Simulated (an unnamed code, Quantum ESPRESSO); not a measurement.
# Thickness dependence of 1T-ZrSe2, part 4 of 8

Wanted: polarisability and band edges of 1T-ZrSe2, layer by layer.

Quantum ESPRESSO 7.5; plane-wave DFT, LDA, GBRV ultrasoft pseudopotentials; geometry by the unnamed code with PAW datasets.

So far. Step 6 (Electrostatic potential, 1 layer): The slope in the vacuum is 0.100 eV/Å for an applied 0.10 V/Å, as it should be. Step 7 (Band structure, 1 layer: no field): Along this path the valence top lies at Γ and the conduction bottom at M.

### Step 9. Geometry from the unnamed code, 2 layers

Level of this step: plane-wave DFT, PBE-D3(BJ), unnamed-code PAW (unnamed code).

System of this step: 1T-ZrSe2, 2 layers, AA stacking. The cell holds 6 atoms: 4 Se and 2 Zr. Its edges and angles: a = 3.800 Å, b = 3.800 Å, c = 27.227 Å, α = 90.0°, β = 90.0°, γ = 120.0°. It derives from ZrSe2. Vacuum lies along c.

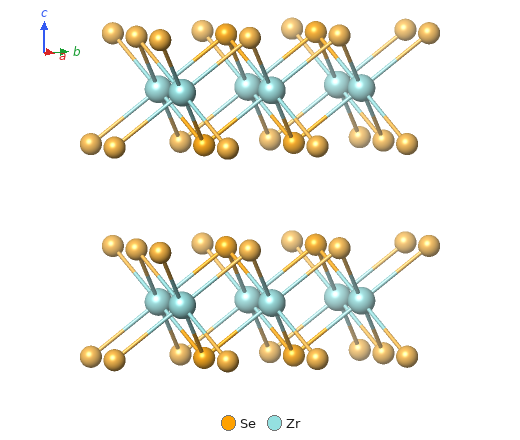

The cell of this step (selenium orange, zirconium light teal). 1×2×1 cells are drawn. Some periodic images of atoms are drawn too.

The input, input.yaml:

```yaml
crystal:
  lattice:
    - [3.8, 0.0, 0.0]
    - [-1.9, 3.2908965344, 0.0]
    - [0.0, 0.0, 27.2266923323]
  atoms:
    - { symbol: Se, position: [0.6666666667, 0.3333333333, 0.3121936332] }
    - { symbol: Zr, position: [0.0, 0.0, 0.3757956699] }
    - { symbol: Se, position: [0.3333333333, 0.6666666667, 0.4393977065] }
    - { symbol: Se, position: [0.6666666667, 0.3333333333, 0.5606022935] }
    - { symbol: Zr, position: [0.0, 0.0, 0.6242043301] }
    - { symbol: Se, position: [0.3333333333, 0.6666666667, 0.6878063668] }
kpoints:
  mp_grid: { grid: [6, 6, 1] }
hamiltonian:
  xc: pbe
  dispersion: d3bj
scf:
  occupations: { method: fermi_dirac, width: 0.05 }
  convergence: { dr2_threshold: 1.0e-08 }
efield:
  axis: 3
  dipole_correction: true
  ramp_position: 0.97
  ramp_width: 0.04
relax:
  f_tol: 0.01
  cell: { fix: [c, alpha, beta] }
output:
  write_potential: true
  write_density: true
  volumetric_format: npy
```

Started as:

```sh
$ dft run input.yaml --threads 4 --pin off --max-ram 8192MiB --backend cpu --events-out ev --progress --plain --runs-dir out
```

Numbers of over 12 decimals in the logs are rounded to 6 here.

What it wrote:

```text
[...]
Crystal: 6 atoms, lattice volume = 340.481 Å³
Basis set: ecut = 420 eV, 6667 PW (Γ), exchange–correlation on 54×54×384 points (8 copies of the dense FFT grid, shifted against one another)
Bands: 53, of which v1, the nominal top of the filled ones, is band 44 counted from 1 (43 counted from 0)
Symmetry: 6 space group operations
k-points: 7 of 36 (time reversal used)
[...]
SCF iter   1: F=—  HF=-30253.490108 eV  |F-HF|=—  |Δ(HF+E_count)|=         —  Δρ=9.15e-4  dr2=9.13e-3  ethr=1.77e-3  p=0.000 e·Å  D=7.45e-6 V/Å  ΔV_dip=-0.00 eV  dr2_dipole=1.05e-6  V_vac-E_F(+/−)=5.34/5.34 eV  ⟨swp⟩=6.9  Hψ=1379  notcnv=0  defer=1
[...]
SCF iter   7: F=-30253.490394 eV  HF=-30253.490394 eV  |F-HF|=3.31e-8  |Δ(HF+E_count)|=   1.21e-7  Δρ=1.08e-6  dr2=3.63e-9  ethr=1.14e-11  p=0.000 e·Å  D=8.02e-7 V/Å  ΔV_dip=-0.00 eV  dr2_dipole=8.47e-12  V_vac-E_F(+/−)=5.43/5.43 eV  ⟨swp⟩=8.9  Hψ=2308  notcnv=0
SCF 1 converged in 7 iterations: F = -30253.490394 eV  dr2 = 3.63e-9
[...]
relax step   1: F+E_penalty+E_count = -30253.49039387 eV  Δ(F+E_penalty+E_count) = +0.000e0 eV  max|allowed force component| = 1.415e0 eV/Å  Δτ_max = 0.0000 Å  P = -3.490 GPa  Ω = 340.481 Å³  fix = [c, alpha, beta]  reactions: c -4.905 GPa  (7 SCF iters, accepted)
Crystal: 6 atoms, lattice volume = 332.197 Å³
Basis set: ecut = 420 eV, 6547 PW (Γ), exchange–correlation on 54×54×384 points (8 copies of the dense FFT grid, shifted against one another)
[...]
SCF iter  11: F=-30253.908870 eV  HF=-30253.908870 eV  |F-HF|=1.41e-9  |Δ(HF+E_count)|=   3.03e-8  Δρ=5.21e-7  dr2=3.03e-9  ethr=1.14e-11  p=0.000 e·Å  D=2.95e-6 V/Å  ΔV_dip=-0.00 eV  dr2_dipole=8.01e-10  V_vac-E_F(+/−)=5.34/5.34 eV  ⟨swp⟩=7.6  Hψ=2311  notcnv=0
SCF 2 converged in 11 iterations: F = -30253.908870 eV  dr2 = 3.03e-9
relax step   2: F+E_penalty+E_count = -30253.90887042 eV  Δ(F+E_penalty+E_count) = -4.185e-1 eV  max|allowed force component| = 5.502e-1 eV/Å  Δτ_max = 0.1948 Å  P = +0.872 GPa  Ω = 332.197 Å³  energy of the carried Pulay correction = +3.160e-4 eV  fix = [c, alpha, beta]  reactions: c +1.010 GPa  (11 SCF iters, accepted)
Crystal: 6 atoms, lattice volume = 332.309 Å³
[...]
SCF iter   9: F=-30253.997080 eV  HF=-30253.997080 eV  |F-HF|=4.17e-9  |Δ(HF+E_count)|=   2.75e-8  Δρ=5.43e-7  dr2=6.61e-10  ethr=1.14e-11  p=0.000 e·Å  D=4.06e-7 V/Å  ΔV_dip=-0.00 eV  dr2_dipole=5.14e-13  V_vac-E_F(+/−)=5.37/5.37 eV  ⟨swp⟩=9.0  Hψ=2298  notcnv=0
SCF 3 converged in 9 iterations: F = -30253.997080 eV  dr2 = 6.61e-10
[...]
relax step   3: F+E_penalty+E_count = -30253.99708001 eV  Δ(F+E_penalty+E_count) = -8.821e-2 eV  max|allowed force component| = 9.280e-2 eV/Å  Δτ_max = 0.1919 Å  P = -0.302 GPa  Ω = 332.309 Å³  energy of the carried Pulay correction = +3.118e-4 eV  fix = [c, alpha, beta]  reactions: c -0.587 GPa  (9 SCF iters, accepted)
[...]
relax step   4: F+E_penalty+E_count = -30254.03126133 eV  Δ(F+E_penalty+E_count) = -3.418e-2 eV  max|allowed force component| = 8.786e-2 eV/Å  Δτ_max = 0.1935 Å  P = -0.134 GPa  Ω = 331.190 Å³  energy of the carried Pulay correction = +3.550e-4 eV  fix = [c, alpha, beta]  reactions: c -0.284 GPa  (9 SCF iters, accepted)
[...]
relax step   5: F+E_penalty+E_count = -30254.03294858 eV  Δ(F+E_penalty+E_count) = -1.687e-3 eV  max|allowed force component| = 8.731e-3 eV/Å  Δτ_max = 0.0300 Å  P = -0.004 GPa  Ω = 332.179 Å³  energy of the carried Pulay correction = +3.167e-4 eV  fix = [c, alpha, beta]  reactions: c +0.001 GPa  (7 SCF iters, accepted)
[...]
relax step   6: F+E_penalty+E_count = -30254.03295853 eV  Δ(F+E_penalty+E_count) = -9.952e-6 eV  max|allowed force component| = 6.978e-3 eV/Å  Δτ_max = 0.0100 Å  P = -0.001 GPa  Ω = 332.187 Å³  energy of the carried Pulay correction = +3.165e-4 eV  fix = [c, alpha, beta]  reactions: c -0.006 GPa  (7 SCF iters, accepted)
[...]
SCF iter   4: F=-30254.032595 eV  HF=-30254.032595 eV  |F-HF|=4.55e-10  |Δ(HF+E_count)|=   6.42e-9  Δρ=4.69e-7  dr2=5.36e-10  ethr=1.14e-11  p=-0.000 e·Å  D=-1.56e-6 V/Å  ΔV_dip=0.00 eV  dr2_dipole=9.20e-15  V_vac-E_F(+/−)=5.37/5.37 eV  ⟨swp⟩=9.7  Hψ=2386  notcnv=0
SCF 7 converged in 4 iterations: F = -30254.032595 eV  dr2 = 5.36e-10
relax step   7: F+E_penalty+E_count = -30254.03259535 eV  Δ(F+E_penalty+E_count) = +3.632e-4 eV  max|allowed force component| = 7.083e-3 eV/Å  Δτ_max = 0.0000 Å  P = +0.000 GPa  Ω = 332.187 Å³  fix = [c, alpha, beta]  reactions: c -0.005 GPa  stress off target by 2.60e-3 GPa on what of the cell is left free  SCF on the basis re-selected at this cell (its energy is not comparable with the rows above)  (4 SCF iters)
basis re-selected at this cell: Δ(F+E_penalty+E_count) = +3.632e-4 eV, ΔP = +0.001 GPa vs the last step (what re-selecting the basis moved, of the pressure what is left beyond the Pulay correction that the steps carried, after the strain that the cell walked since its last selection, with what the two solves' SCF thresholds leave and, on support functions, any second-order correction that the steps lacked; it is no m [...]
SCF converged after 4 iterations
Free energy (F): -30254.032595 eV
[...]
Internal energy: -30254.029262 eV  (E = F + TS)
E sigma→0 (E₀):  -30254.030929 eV
Entropy (-TS):   -0.003333 eV (-0.556 meV/atom)
Fermi energy:    1.256021 eV
Dipole field:    D = -0.000002 V/Å  (p = -0.000003 e·Å, saw-weighted, corrected)
Work function:   Φ+ = 5.3737 eV   Φ− = 5.3737 eV
[...]
--- Forces (eV/Å), atoms counted from 1 ---
  atom   1  Se     0.00000000    -0.00000000    -0.00392241
  atom   2  Zr    -0.00000000     0.00000000     0.00260000
  atom   3  Se     0.00000000     0.00000000     0.00708189
  atom   4  Se     0.00000000    -0.00000000    -0.00708294
  atom   5  Zr     0.00000000    -0.00000000    -0.00259861
  atom   6  Se     0.00000000     0.00000000     0.00392199
  max |Σ_I F_I| component: 8.86e-8 eV/Å
--- Stress (GPa, compression-positive) ---
        0.002597       0.000000      -0.000000
        0.000000       0.002597      -0.000000
       -0.000000      -0.000000      -0.004790
  P = ⅓ Tr σ = 0.0001 GPa (0.001 kbar)
--- Band table (eV; the first three rows and the last of 7) ---
  k-point 0: bands = [... 40 lower, 0.9968, 0.9968, 1.1233, 1.1233, 2.1746, 2.1746, 2.1938, 2.1938, ... 5 higher]
  k-point 1: bands = [... 40 lower, 0.0573, 0.3089, 0.4587, 0.6486, 2.1097, 2.1271, 2.9284, 2.9505, ... 5 higher]
  k-point 2: bands = [... 40 lower, -0.4588, -0.1070, 0.0800, 0.1228, 1.6134, 1.7101, 3.5096, 3.5683, ... 5 higher]
  k-point 6: bands = [... 40 lower, -1.1857, -1.0130, -1.0129, -0.7832, 2.9670, 2.9970, 3.3550, 3.3550, ... 5 higher]
--- Relaxed structure (6 steps of the walk, 6 accepted, 1 SCFs on fresh bases) ---
[...]
cell:  # Å, volume = 332.1867 Å³
    - [3.753430, 0.0, 0]
    - [-1.876715, 3.250566, 0]
    - [0, 0, 27.2266923323]
  atoms:
    - { symbol: Se, position: [0.666667, 0.333333, 0.330356] }
    - { symbol: Zr, position: [1.3991610757532222e-17, 3.9976030735806314e-18, 0.388852] }
    - { symbol: Se, position: [0.333333, 0.666667, 0.447237] }
    - { symbol: Se, position: [0.666667, 0.333333, 0.552763] }
    - { symbol: Zr, position: [-1.3991611122349674e-17, -3.99760317781419e-18, 0.611148] }
    - { symbol: Se, position: [0.333333, 0.666667, 0.669644] }
```

The job ended after 23 s (4 threads of Arm Neoverse V1, shared host; peak memory 0.74 GiB; 89 s of CPU time).

Relaxation path:

| step | energy less that of the first step (eV) | largest force component (eV/Å) | pressure (GPa) | volume (Å³) |
| --- | --- | --- | --- | --- |
| 1 | 0.0000 | 1.4147 | -3.49 | 340.48 |
| 2 | -0.4185 | 0.5502 | 0.87 | 332.20 |
| 3 | -0.5067 | 0.0928 | -0.30 | 332.31 |
| 4 | -0.5409 | 0.0879 | -0.13 | 331.19 |
| 5 | -0.5426 | 0.0087 | 0.00 | 332.18 |
| 6 | -0.5426 | 0.0070 | 0.00 | 332.19 |
| 7* | -0.5422 | 0.0071 | 0.00 | 332.19 |

Relaxation steps marked * repeat the geometry before them on a plane-wave basis chosen anew for their cell, so energy and pressure can jump there.

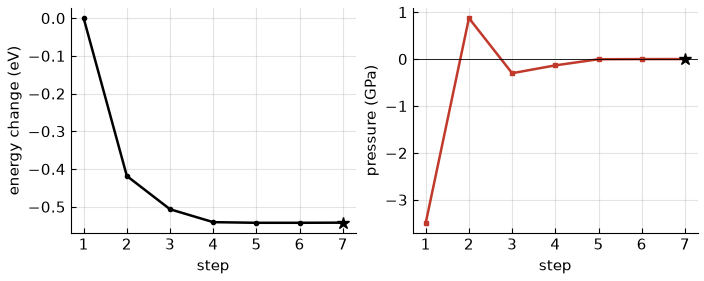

Energy and pressure along the relaxation. Stars mark steps on a basis chosen anew.

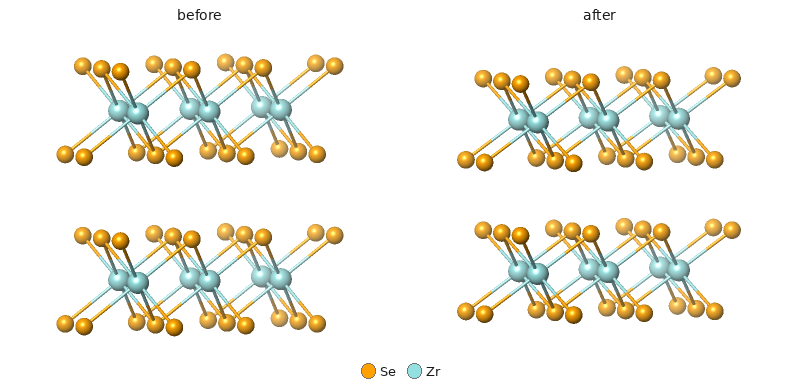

The structure before and after the relaxation, drawn at the same scale.

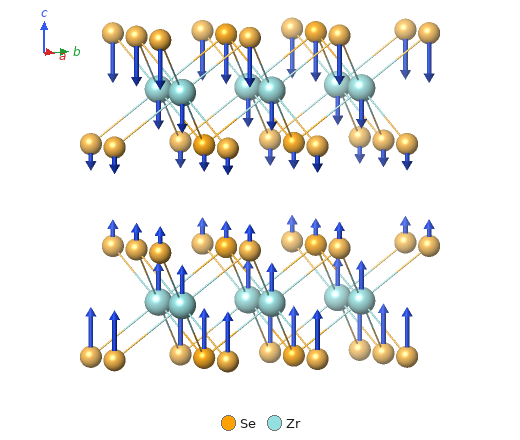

Displacements in the relaxation, exaggerated, measured against the changing cell; the longest in the cell stands for 0.49 Å. 1×2×1 cells are drawn. Some periodic images of atoms are drawn too.

| cell as run | before | after | change |
| --- | --- | --- | --- |
| a (Å) | 3.800 | 3.753 | -1.2 % |
| b (Å) | 3.800 | 3.753 | -1.2 % |

The atoms that moved most (Å, along periodic axes as changes of fractional coordinates times the final cell, across vacuum about the mean position):

| atom | dx | dy | dz | length |
| --- | --- | --- | --- | --- |
| Se6 | 0.000 | 0.000 | -0.494 | 0.494 |
| Se1 | 0.000 | 0.000 | 0.494 | 0.494 |
| Zr5 | 0.000 | 0.000 | -0.355 | 0.355 |
| Zr2 | 0.000 | 0.000 | 0.355 | 0.355 |
| Se3 | 0.000 | 0.000 | 0.213 | 0.213 |
| Se4 | 0.000 | 0.000 | -0.213 | 0.213 |

Final coordinates:

```xyz
6
Lattice="3.7534 0.0000 0.0000 -1.8767 3.2506 0.0000 0.0000 0.0000 27.2267" Properties=species:S:1:pos:R:3
Se    1.8767    1.0835    8.9945
Zr    0.0000    0.0000   10.5872
Se    0.0000    2.1670   12.1768
Se    1.8767    1.0835   15.0499
Zr    0.0000    0.0000   16.6395
Se    0.0000    2.1670   18.2322
```

This step gave:

- free energy: -30254.0326 eV
- energy at zero smearing: -30254.0309 eV
- smearing term TS: 0.003333 eV
- Fermi energy: 1.256 eV
- gap by band count: 0.2897 eV
- dipole along the normal: -3.04e-6 e·Å
- vacuum level at the upper face over a Fermi level inside the gap: 5.374 eV
- vacuum level at the lower face over a Fermi level inside the gap: 5.374 eV

### Step 10. Ground state, 2 layers: no field

Level of this step: plane-wave DFT, LDA, GBRV ultrasoft pseudopotentials (Quantum ESPRESSO 7.5).

The input, n2.f0.in:

```
&control
  prefix = 'n2.f0'
  outdir = './out'
  pseudo_dir = './pseudo'
  calculation = 'scf'
  tprnfor = .true.
  tefield = .true.
  dipfield = .true.
/
&system
  ibrav = 0
  nat = 6
  ntyp = 2
  ecutwfc = 40
  ecutrho = 200
  occupations = 'smearing'
  smearing = 'fd'
  degauss = 0.004
  edir = 3
  emaxpos = 0.97
  eopreg = 0.04
  eamp = 0.0
  nbnd = 28
/
&electrons
  conv_thr = 1e-09
  mixing_beta = 0.4
  electron_maxstep = 120
  mixing_mode = 'plain'
/
ATOMIC_SPECIES
  Se  78.9710  se_lda_v1.uspp.F.UPF
  Zr  91.2240  zr_lda_v1.uspp.F.UPF
CELL_PARAMETERS angstrom
  3.75343044688834 0.00000000000000 -0.00000000000000
  -1.87671522344417 3.25056611834328 0.00000000000000
  -0.00000000000000 0.00000000000000 27.22669233230000
ATOMIC_POSITIONS crystal
  Se  0.666666666667 0.333333333333 0.330355826593
  Zr  0.000000000000 0.000000000000 0.388852268111
  Se  0.333333333333 0.666666666667 0.447236557354
  Se  0.666666666667 0.333333333333 0.552763444312
  Zr  -0.000000000000 -0.000000000000 0.611147731549
  Se  0.333333333333 0.666666666667 0.669644172081
K_POINTS automatic
  6 6 1 0 0 0
```

Started as:

```sh
$ OMP_NUM_THREADS=1 mpirun -n 4 pw.x -nk 2 -in n2.f0.in > n2.f0.out
```

What it wrote:

```text
[banner, memory and clock lines left out]
Program PWSCF v.7.5 starts
[...]
number of electrons       =        48.00
     number of Kohn-Sham states=           28
     kinetic-energy cutoff     =      40.0000  Ry
     charge density cutoff     =     200.0000  Ry
[...]
number of k points=    20  Fermi-Dirac smearing, width (Ry)=  0.0040
[...]
Dense  grid:   106779 G-vectors     FFT dimensions: (  32,  32, 240)
[...]
negative rho (up, down):  1.169E-01 0.000E+00
[...]
Starting wfcs are   42 randomized atomic wfcs
[...]
negative rho (up, down):  1.184E-01 0.000E+00
[...]
estimated scf accuracy    <       0.22925218 Ry
[...]
negative rho (up, down):  1.194E-01 0.000E+00
[...]
estimated scf accuracy    <       0.04540132 Ry
[...]
negative rho (up, down):  1.202E-01 0.000E+00
[...]
estimated scf accuracy    <       0.01224113 Ry
[...]
negative rho (up, down):  1.206E-01 0.000E+00
[...]
estimated scf accuracy    <       0.00276548 Ry
[...]
negative rho (up, down):  1.208E-01 0.000E+00
[...]
estimated scf accuracy    <       0.01123067 Ry
[...]
negative rho (up, down):  1.209E-01 0.000E+00
[...]
estimated scf accuracy    <       0.02232337 Ry
[...]
negative rho (up, down):  1.209E-01 0.000E+00
[...]
estimated scf accuracy    <       0.00015710 Ry
[...]
negative rho (up, down):  1.209E-01 0.000E+00
[...]
estimated scf accuracy    <       0.00003779 Ry
[...]
negative rho (up, down):  1.209E-01 0.000E+00
[...]
estimated scf accuracy    <       0.00001011 Ry
[...]
negative rho (up, down):  1.209E-01 0.000E+00
[...]
estimated scf accuracy    <       0.00000151 Ry
[...]
negative rho (up, down):  1.209E-01 0.000E+00
[...]
estimated scf accuracy    <       0.00000044 Ry
[...]
negative rho (up, down):  1.209E-01 0.000E+00
[...]
estimated scf accuracy    <       0.00000007 Ry
[...]
negative rho (up, down):  1.209E-01 0.000E+00
[...]
estimated scf accuracy    <          6.7E-09 Ry
[...]
negative rho (up, down):  1.209E-01 0.000E+00
[...]
Total length         49.3930 bohr
[...]
estimated scf accuracy    <          2.2E-09 Ry
[...]
negative rho (up, down):  1.209E-01 0.000E+00
[...]
Computed dipole along edir(3) :
        Dipole                0.0000 Ry au,          0.0001 Debye
        Dipole field          0.0000 Ry au,
        Potential amp.       -0.0000 Ry
        Total length         49.3930 bohr
[...]
the Fermi energy is     0.3084 ev
!    total energy              =    -371.91958121 Ry
     estimated scf accuracy    <          1.1E-10 Ry
     smearing contrib. (-TS)   =      -0.00052169 Ry
     internal energy E=F+TS    =    -371.91905952 Ry
[...]
one-electron contribution =   -2022.97629546 Ry
     hartree contribution      =    1015.72760803 Ry
     xc contribution           =    -152.56733524 Ry
     ewald contribution        =     787.89696315 Ry
     electric field correction =       0.00000000 Ry
     convergence has been achieved in  15 iterations
     negative rho (up, down):  1.209E-01 0.000E+00
[...]
Total force =     0.029912     Total SCF correction =     0.000036
[...]
```

Read from the output:

| Quantity | Value |
| --- | --- |
| free energy | -5060.2237 eV |
| energy at zero smearing | -5060.2201 eV |
| Fermi energy | 0.3084 eV |
| dipole along the normal | 2.08e-5 e·Å |
| valence top, on the run's zero | 0.2171 eV |
| conduction bottom, on the run's zero | 0.4294 eV |
| gap by band count | 0.2122 eV |

### Step 11. Potential by pp.x, 2 layers

The input, n2.f0.pot.in:

```
&inputpp
  prefix = 'n2.f0'
  outdir = './out'
  filplot = 'n2.f0.pot.dat'
  plot_num = 11
/
```

Started as:

```sh
$ OMP_NUM_THREADS=1 mpirun -n 4 pp.x -in n2.f0.pot.in > n2.f0.pot.out
```

This step gave:

- slope of the potential above: 1.66e-5 eV/Å
- upper vacuum line continued to the top atoms, over the valence top: 5.722 eV
- slope of the potential below: -1.22e-5 eV/Å
- lower vacuum line continued to the bottom atoms, over the valence top: 5.722 eV
- vacuum level at the upper face over the valence top of the mesh: 5.722 eV
- vacuum level at the lower face over the valence top of the mesh: 5.723 eV

### Step 12. Ground state, 2 layers: field 0.1 V/Å

n2.f1.in is the input of step 10 with these lines changed:

```diff
@@ -1,3 +1,3 @@
 &control
-  prefix = 'n2.f0'
+  prefix = 'n2.f1'
   outdir = './out'
@@ -21,3 +21,3 @@
   eopreg = 0.04
-  eamp = 0.0
+  eamp = 0.00194469
   nbnd = 28
@@ -29,2 +29,3 @@
   mixing_mode = 'plain'
+  startingpot = 'file'
 /
```

Started as:

```sh
$ cp -r out/n2.f0.save out/n2.f1.save
$ OMP_NUM_THREADS=1 mpirun -n 4 pw.x -nk 2 -in n2.f1.in > n2.f1.out
```

What it wrote:

```text
[banner, memory and clock lines left out]
Program PWSCF v.7.5 starts
[...]
number of electrons       =        48.00
     number of Kohn-Sham states=           28
     kinetic-energy cutoff     =      40.0000  Ry
     charge density cutoff     =     200.0000  Ry
[...]
number of k points=    20  Fermi-Dirac smearing, width (Ry)=  0.0040
[...]
Dense  grid:   106779 G-vectors     FFT dimensions: (  32,  32, 240)
[...]
The initial density is read from file :
[...]
negative rho (up, down):  1.209E-01 0.000E+00
[...]
Starting wfcs are   42 randomized atomic wfcs
[...]
negative rho (up, down):  1.208E-01 0.000E+00
[...]
estimated scf accuracy    <       0.10987531 Ry
[...]
negative rho (up, down):  1.208E-01 0.000E+00
[...]
estimated scf accuracy    <      76.36867938 Ry
[...]
negative rho (up, down):  1.208E-01 0.000E+00
[...]
estimated scf accuracy    <       0.03921041 Ry
[...]
negative rho (up, down):  1.207E-01 0.000E+00
[...]
estimated scf accuracy    <       0.03036359 Ry
[...]
negative rho (up, down):  1.207E-01 0.000E+00
[...]
estimated scf accuracy    <       0.02299497 Ry
[...]
negative rho (up, down):  1.208E-01 0.000E+00
[...]
estimated scf accuracy    <       0.01579421 Ry
[...]
negative rho (up, down):  1.208E-01 0.000E+00
[...]
estimated scf accuracy    <       0.00868099 Ry
[...]
negative rho (up, down):  1.208E-01 0.000E+00
[...]
estimated scf accuracy    <       0.00635688 Ry
[...]
negative rho (up, down):  1.208E-01 0.000E+00
[...]
estimated scf accuracy    <       0.00513114 Ry
[...]
negative rho (up, down):  1.208E-01 0.000E+00
[...]
estimated scf accuracy    <       0.00364066 Ry
[...]
negative rho (up, down):  1.209E-01 0.000E+00
[...]
estimated scf accuracy    <       0.00051387 Ry
[...]
negative rho (up, down):  1.209E-01 0.000E+00
[...]
estimated scf accuracy    <       0.00002594 Ry
[...]
negative rho (up, down):  1.209E-01 0.000E+00
[...]
estimated scf accuracy    <       0.00002026 Ry
[...]
negative rho (up, down):  1.208E-01 0.000E+00
[...]
estimated scf accuracy    <       0.00002602 Ry
[...]
negative rho (up, down):  1.208E-01 0.000E+00
[...]
estimated scf accuracy    <       0.00000695 Ry
[...]
negative rho (up, down):  1.208E-01 0.000E+00
[...]
estimated scf accuracy    <       0.00000890 Ry
[...]
negative rho (up, down):  1.208E-01 0.000E+00
[...]
estimated scf accuracy    <       0.00000521 Ry
[...]
negative rho (up, down):  1.209E-01 0.000E+00
[...]
estimated scf accuracy    <       0.00000259 Ry
[...]
negative rho (up, down):  1.209E-01 0.000E+00
[...]
estimated scf accuracy    <       0.00000078 Ry
[...]
negative rho (up, down):  1.209E-01 0.000E+00
[...]
estimated scf accuracy    <       0.00000001 Ry
[...]
negative rho (up, down):  1.209E-01 0.000E+00
[...]
estimated scf accuracy    <          8.3E-09 Ry
[...]
negative rho (up, down):  1.209E-01 0.000E+00
[...]
Computed dipole along edir(3) :
        Dipole                0.1409 Ry au,          0.3581 Debye
        Dipole field          0.0008 Ry au,
        E field amplitude [Ha a.u.]:  1.9447E-03
        Potential amp.        0.1141 Ry
        Total length         49.3930 bohr
[...]
the Fermi energy is     0.3242 ev
!    total energy              =    -371.91985520 Ry
     estimated scf accuracy    <          2.9E-10 Ry
     smearing contrib. (-TS)   =      -0.00052749 Ry
     internal energy E=F+TS    =    -371.91932770 Ry
[...]
one-electron contribution =   -2022.97526837 Ry
     hartree contribution      =    1015.72669393 Ry
     xc contribution           =    -152.56727971 Ry
     ewald contribution        =     787.89696315 Ry
     electric field correction =      -0.00043670 Ry
     convergence has been achieved in  22 iterations
     negative rho (up, down):  1.209E-01 0.000E+00
[...]
Total force =     0.029910     Total SCF correction =     0.000059
[...]
```

This step gave:

```
free energy                          : -5060.2274 eV
energy at zero smearing              : -5060.2238 eV
Fermi energy                         : 0.3242 eV
dipole along the normal              : 0.07455 e·Å
valence top, on the run's zero       : 0.2346 eV
conduction bottom, on the run's zero : 0.4433 eV
gap by band count                    : 0.2087 eV
```

(Continued in part 5 of 8.)

[Logs are printed without paths, hosts, clocks, repeated set-up lines and the standing remarks that a program may print on its own settings, such as how far it seeks lower states.]

[Hosts, paths, dates, database ids (printed as entryN), source tags and the programs' standing remarks are cut or masked in the printed files.]

[Maps of the electrostatic potential energy from the unnamed code leave out the sawtooth potential of an applied field or a dipole correction, so their vacuum need not be flat; planar profiles and work functions include it.]
